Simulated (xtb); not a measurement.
Run report: WN$_{4}$H$_{6}$, single-point calculation

- system: WN$_{4}$H$_{6}$, SMILES [NH]=[W](=[NH])([NH2])[NH2]
- method: GFN1-xTB (xtb 6.7.1)

The run did not end well. The geometry comes from this level: GFN2-xTB.

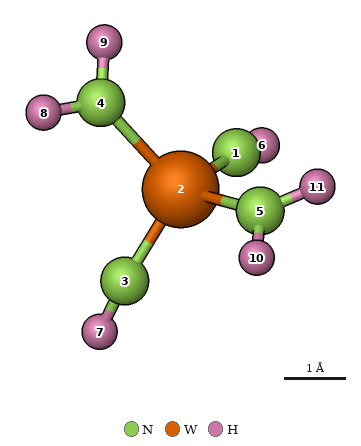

*The structure as given in the input (ball-and-stick view, seen at an oblique angle; atoms are numbered from 1 in the order of the input). Sticks mark near contacts.*

Bond lengths as drawn: H–N 1.02 to 1.03 Å and N–W 1.79 to 2.01 Å.

What the run reported:

| quantity | value |
| --- | --- |
| outcome | not converged |
| electrons treated | 32 |
| basis functions | 38 |
| HOMO | −10.10 eV |
| LUMO | −6.23 eV |
| hardware | 1 thread of Intel Xeon @ 2.50GHz (Skylake/Cascade Lake), 189 GiB of memory available, shared host |
| peak memory | 0.07 GiB |

What went wrong:

Settings chosen away from the usual ones: method = gfn1-xtb; task = energy; x = {"max_iter": 3}. The run did not converge. Its last values are not results.

Input file (mol.coord):
```
$coord
     -3.139402010841     -0.088760436074     -1.805954565521  n
     -0.164954193419     -0.320157400034     -0.224556155389  w
      1.405162551749     -3.291543861134     -0.556543240964  n
     -0.774145204214      0.263541205340      3.480875521561  n
      2.122124643432      2.361023820107     -1.646291605251  n
     -4.724768845834     -0.452192564362     -2.849990454854  h
      1.866954924824     -5.105510865424     -1.038555683572  h
      0.166957303111     -0.611666552019      4.928764780988  h
     -2.332677928238      1.120380824768      4.245553197890  h
      4.026042611254      2.173544091283     -1.941542414963  h
      1.548687250915      3.951341737548     -2.591759379924  h
$end
```

File .CHRG:
```
0
```

File .UHF:
```
0
```

File detailed.inp:
```
$scc
   maxiterations=3
$end
```

Command:
```bash
xtb -I detailed.inp --scc --gfn 1 -- mol.coord | tee run.log
```

What the program printed:
```
* xtb version 6.7.1
   ID    Z sym.   atoms
    1    7 n      1, 3-5
    2   74 w      2
    3    1 h      6-11

           -------------------------------------------------
          |                Calculation Setup                |
           -------------------------------------------------

          program call               : xtb -I detailed.inp --scc --gfn 1 -- mol.coord
          coordinate file            : mol.coord
          omp threads                :                     1

           -------------------------------------------------
          |                 G F N 1 - x T B                 |
           -------------------------------------------------

      * Hamiltonian:
        H0-scaling (s, p, d)           1.850000    2.250000    2.000000
        zeta-weighting                 0.000000
      * Dispersion:
        s8                             2.400000
        a1                             0.630000
        a2                             5.000000
        s9                             0.000000
      * Repulsion:
        kExp                           1.500000
        rExp                           1.000000
      * Coulomb:
        alpha                          2.000000
        third order                    atomic
        anisotropic                    false
      * Halogen bond correction:
        rad-scale                      1.300000
        damping                        0.440000

          ...................................................
          :                      SETUP                      :
          :.................................................:
          :  # basis functions                  38          :
          :  # atomic orbitals                  37          :
          :  # shells                           23          :
          :  # electrons                        32          :
          :  # halogen bonds                     0          :
          :  max. iterations                     3          :
          :  Hamiltonian                  GFN1-xTB          :
          :  restarted?                      false          :
          :  GBSA solvation                  false          :
          :  PC potential                    false          :
          :  electronic temp.          300.0000000     K    :
          :  accuracy                    1.0000000          :
          :  -> integral cutoff          0.2500000E+02      :
          :  -> integral neglect         0.1000000E-07      :
          :  -> SCF convergence          0.1000000E-05 Eh   :
          :  -> wf. convergence          0.2000000E-04 e    :
          :  Broyden damping             0.4000000          :
          :  net charge                          0          :
          :  unpaired electrons                  0          :
          ...................................................

 iter      E             dE          RMSdq      gap      omega  full diag
   1    -18.5171986 -0.185172E+02  0.758E+00    3.93       0.0  T
   2    -18.5235422 -0.634360E-02  0.458E+00    3.88       1.0  T
   3    -18.5238717 -0.329549E-03  0.379E-01    3.87       1.0  T

   *** convergence criteria cannot be satisfied within 3 iterations ***

         #    Occupation            Energy/Eh            Energy/eV
      -------------------------------------------------------------
         1        2.0000           -0.7190035             -19.5651
       ...           ...                  ...                  ...
        10        2.0000           -0.4658667             -12.6769
        11        2.0000           -0.4198562             -11.4249
        12        2.0000           -0.4064218             -11.0593
        13        2.0000           -0.3939733             -10.7206
        14        2.0000           -0.3922704             -10.6742
        15        2.0000           -0.3796650             -10.3312
        16        2.0000           -0.3710422             -10.0966 (HOMO)
        17                         -0.2289641              -6.2304 (LUMO)
        18                         -0.2262988              -6.1579
        19                         -0.1665095              -4.5310
        20                         -0.1605546              -4.3689
        21                         -0.1442743              -3.9259
       ...                                ...                  ...
        37                          0.8579214              23.3452
      -------------------------------------------------------------
                  HL-Gap            0.1420781 Eh            3.8661 eV
             Fermi-level           -0.3000031 Eh           -8.1635 eV

 SCC (total)                   0 d,  0 h,  0 min,  0.039 sec
 SCC setup                      ...        0 min,  0.000 sec (  0.549%)
 Dispersion                     ...        0 min,  0.000 sec (  0.225%)
 classical contributions        ...        0 min,  0.000 sec (  0.094%)
 integral evaluation            ...        0 min,  0.012 sec ( 31.126%)
 iterations                     ...        0 min,  0.006 sec ( 16.254%)
 molecular gradient             ...        0 min,  0.020 sec ( 50.740%)
 printout                       ...        0 min,  0.000 sec (  0.898%)

########################################################################
[ERROR] Program stopped due to fatal error
-3- Single point calculation terminated
-2- xtb_calculator_singlepoint: Electronic structure method terminated
-1- scf: Self consistent charge iterator did not converge
########################################################################
```

Standard error:
```
ERROR STOP
Error termination. Backtrace:
abnormal termination of xtb
```

The xtb run behind this (11 atoms in its input) lasted 0.21 s of wall time on one thread of Intel Xeon at 2.5 GHz (Skylake/Cascade Lake). The machine was shared with other jobs.
